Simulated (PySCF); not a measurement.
**Excited-state calculation of C6H5NO**

- system: C6H5NO
- method: TDDFT B3LYP/def2-SVPD, vertical, gas phase, core orbitals frozen in the response (PySCF 2.14.0)

The geometry comes from this level: PBE0-D3(BJ)/def2-SVP.

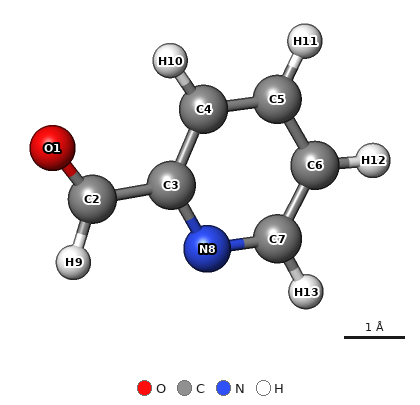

*The structure (ball-and-stick view, seen at a tilt; atoms are numbered from 1 in the order of the input).*

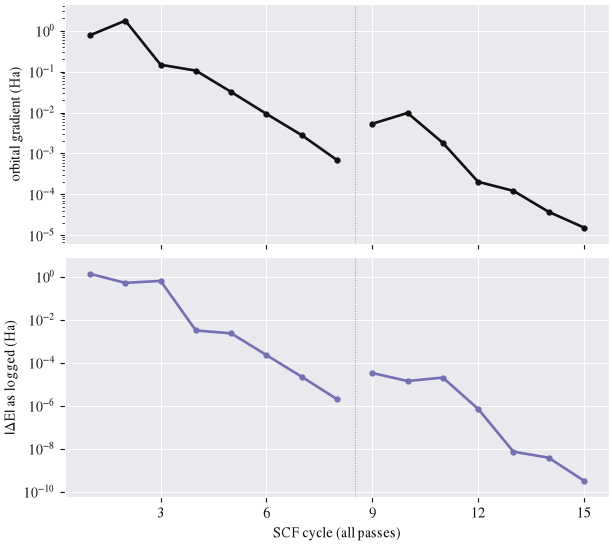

*Convergence of the self-consistent field: orbital gradient and size of the energy change against the SCF cycle. The dotted line marks the change from a coarse to the final integration grid.*

The first 8 cycles use a coarse grid, the final grid takes over at cycle 9, and the field converges after 15 cycles in all.

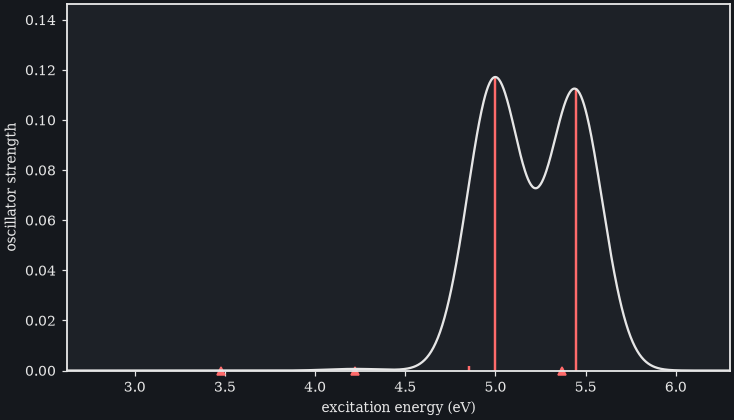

*Computed excitations as sticks (degenerate states added up, dark ones marked on the axis), with a Gaussian envelope of 0.35 eV full width at half maximum, scaled to the tallest.*

Of the 6 states the lowest lies at 3.48 eV (f = 0.000); the strongest line is at 5.00 eV, or 248 nm (f = 0.117).

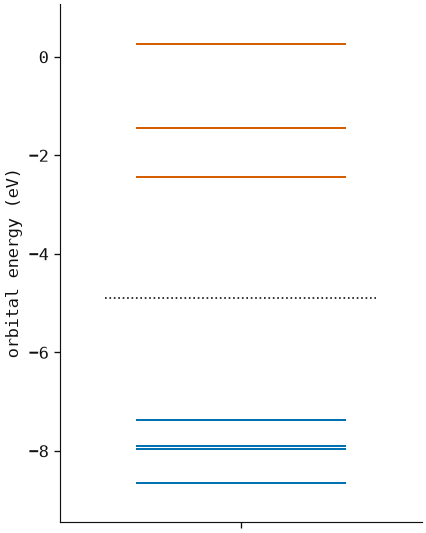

*Orbital energies near the frontier; the dotted line parts filled from empty levels, and levels within 0.02 eV of each other stand side by side.*

Highest filled −7.36 eV, lowest empty −2.44 eV, 4.92 eV apart.

The input that produced these results follows, with the program's output.

Input
```
{"job": {"kind": "uv", "xc": "B3LYP", "basis": "def2-SVPD", "dynamic": true, "nstates": 6, "ntriplets": 0}, "charge": 0, "multiplicity": 1}
O      2.701797     0.374936    -0.218178
C      1.997136    -0.597524    -0.302662
C      0.555756    -0.615945     0.074167
C     -0.061200     0.541004     0.558371
C     -1.406670     0.470760     0.900471
C     -2.070023    -0.745246     0.745692
C     -1.358004    -1.841249     0.251547
N     -0.073586    -1.782530    -0.078783
H      2.367653    -1.585267    -0.671564
H      0.528218     1.455561     0.650090
H     -1.933230     1.348352     1.283375
H     -3.126174    -0.849393     1.003718
H     -1.855843    -2.808624     0.120039
```

The first line tells a small driver script what to run in PySCF; the rest is the geometry in Å.

Launched with:
```bash
OMP_NUM_THREADS=1 python <driver script> task.json out
```

Log
```
coarse grid: 11768 points
cycle   1  E = -361.1695403957  dE =  1.345e+00  |g| = 7.731e-01  |ddm| = 9.398e+00
cycle   2  E = -360.6581218059  dE =  5.114e-01  |g| = 1.758e+00  |ddm| = 5.118e+00
cycle   3  E = -361.2908526397  dE = -6.327e-01  |g| = 1.472e-01  |ddm| = 3.638e+00
cycle   4  E = -361.2939843510  dE = -3.132e-03  |g| = 1.057e-01  |ddm| = 9.972e-01
cycle   5  E = -361.2962929508  dE = -2.309e-03  |g| = 3.185e-02  |ddm| = 4.473e-01
cycle   6  E = -361.2965181201  dE = -2.252e-04  |g| = 9.267e-03  |ddm| = 1.326e-01
cycle   7  E = -361.2965400997  dE = -2.198e-05  |g| = 2.803e-03  |ddm| = 4.367e-02
cycle   8  E = -361.2965420975  dE = -1.998e-06  |g| = 6.898e-04  |ddm| = 6.698e-03
final grid: 116312 points
cycle   9  E = -361.3671715503  dE = -3.288e-05  |g| = 5.310e-03  |ddm| = 1.901e-01
cycle  10  E = -361.3671576036  dE =  1.395e-05  |g| = 9.764e-03  |ddm| = 3.864e-02
cycle  11  E = -361.3671777973  dE = -2.019e-05  |g| = 1.817e-03  |ddm| = 2.113e-02
cycle  12  E = -361.3671785054  dE = -7.082e-07  |g| = 2.030e-04  |ddm| = 3.833e-03
cycle  13  E = -361.3671785127  dE = -7.254e-09  |g| = 1.220e-04  |ddm| = 8.146e-04
cycle  14  E = -361.3671785165  dE = -3.798e-09  |g| = 3.746e-05  |ddm| = 3.556e-04
cycle  15  E = -361.3671785168  dE = -3.216e-10  |g| = 1.546e-05  |ddm| = 1.208e-04
converged SCF energy = -361.3671785168

Static polarisability (au): isotropic 79.391, principal 45.099 83.780 109.295

Singlet excitations
state   eV       nm        f      main configurations
  1   3.4797    356.3   0.00001   H->L 0.95
  2   4.2226    293.6   0.00067   H-2->L 0.95
  3   4.8537    255.4   0.00174   H->L+1 0.83, H-2->L+1 0.15
  4   4.9952    248.2   0.11717   H-1->L 0.69, H-3->L 0.17
  5   5.3709    230.8   0.00098   H-2->L+1 0.83, H->L+1 0.16
  6   5.4438    227.8   0.11263   H-3->L 0.43, H-1->L+1 0.30, H-1->L 0.25
```

Summary

- outcome: converged
- total energy: −361.367179 hartree
- HOMO: −7.36 eV
- LUMO: −2.44 eV
- dipole moment: 3.84 D
- mean polarisability: 79.39 a.u.
- lowest excitation: 3.48 eV
- hardware: 1 CPU thread, shared host
- wall time: 30 s
- peak memory: 0.81 GiB

Hardware used: one thread of Arm Neoverse V1. The machine was shared with other jobs.
